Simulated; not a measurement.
F₄Ti (SMILES [F][Ti]([F])([F])[F])

Input

```
crystal:
  periodic: [false, false, false]
  atoms:
    - {symbol: F, position_ang: [0.185223, -0.771530, 1.548170]}
    - {symbol: Ti, position_ang: [0.009858, -0.014667, -0.008209]}
    - {symbol: F, position_ang: [-1.240185, 1.192441, 0.071105]}
    - {symbol: F, position_ang: [-0.417625, -1.215448, -1.191921]}
    - {symbol: F, position_ang: [1.512630, 0.735504, -0.460645]}
basis:
  gaussian: {orbitals: def2-TZVPP}
hamiltonian: {xc: pbe0, dispersion: d4}
output: {orbitals: {seedname: orbitals}}
```

Command:

```sh
dft run in.yaml --threads 4 --pin off --events-out ev --progress --plain --max-ram 10444MiB
```

Geometry: PBE0-D4/def2-TZVP.

These are results of RKS PBE0-D4/def2-TZVPP, not measurements.

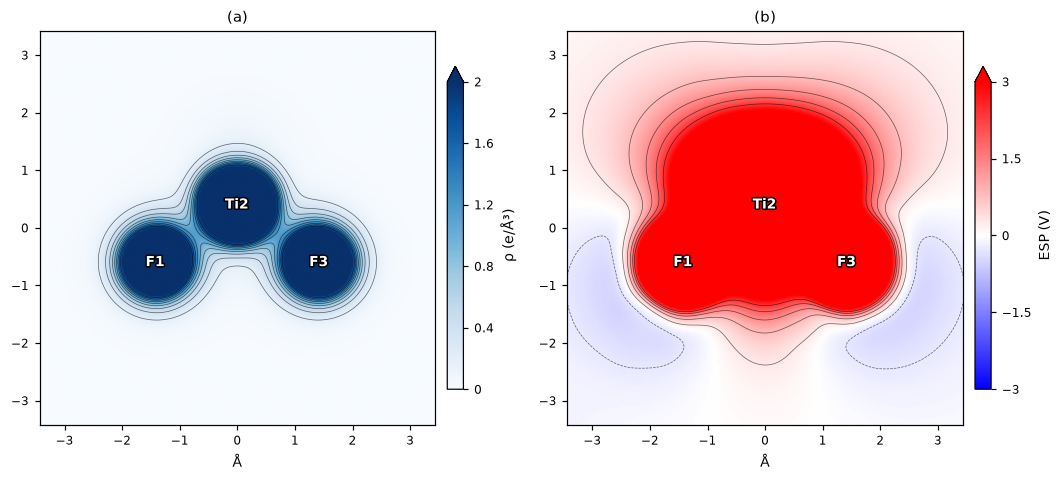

Figure 1. (a) total electron density; (b) electrostatic potential on the plane of atoms F1, Ti2 and F3.

Question: Describe what can be read from this map.

Answer:
- The plane passes through F and Ti nuclei.
- Ti–F (1.74 Å): the density is about 1.1 e/Å³ at the midpoint.
- In this plane, outside the dense part of the molecule, the potential is most negative (−0.5 V) near F1 and F3.

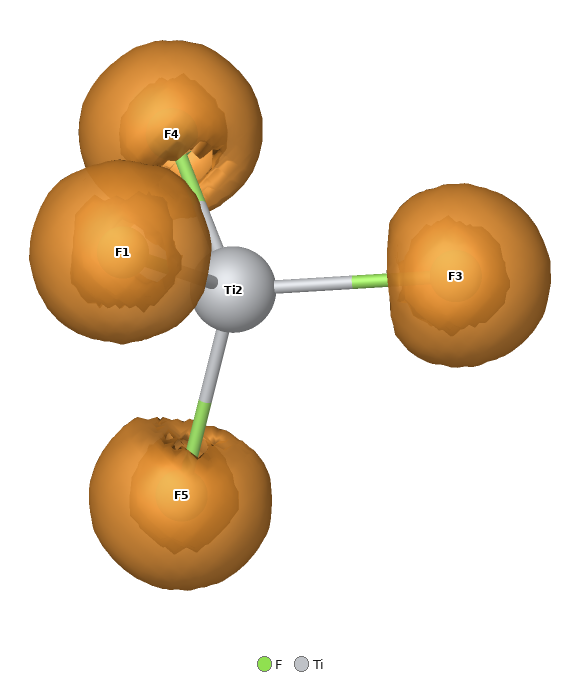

Figure 2. Isosurface of the ELF at 0.8 (orange), seen from one side. Only the valence region is drawn (cores and ρ < 0.01 e/Å³ removed).

Question: What do the ELF domains correspond to?

Answer: The surface consists of four regions wrapped around F (the valence shell of each).


Ti–F (1.74 Å): the ELF peaks at about 0.85 in the valence shell of F, 0.5 Å from its nucleus, and drops to about 0.25 between the two atoms.

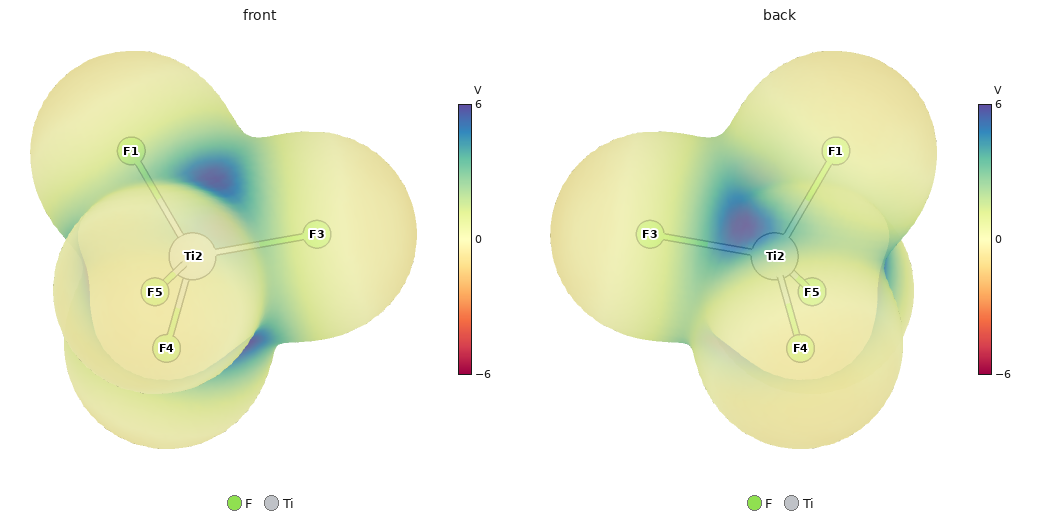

Figure 3. The molecular electrostatic potential painted on the density surface at 0.004 e/bohr³, seen from the front and from behind; the colour scale runs from red (negative) to blue (positive).

Question: Where is the surface potential most negative and most positive?

Answer: The most negative region (about −0.5 V) lies over F1, F3, F4 and F5, the most positive (about +5.8 V) over Ti2.

Timing: the PBE0-D4/def2-TZVPP single point behind this (5 atoms in its input) took 1.6 s (wall time) on 4 threads of Arm Neoverse V1. The host was shared, and the program was a development build.
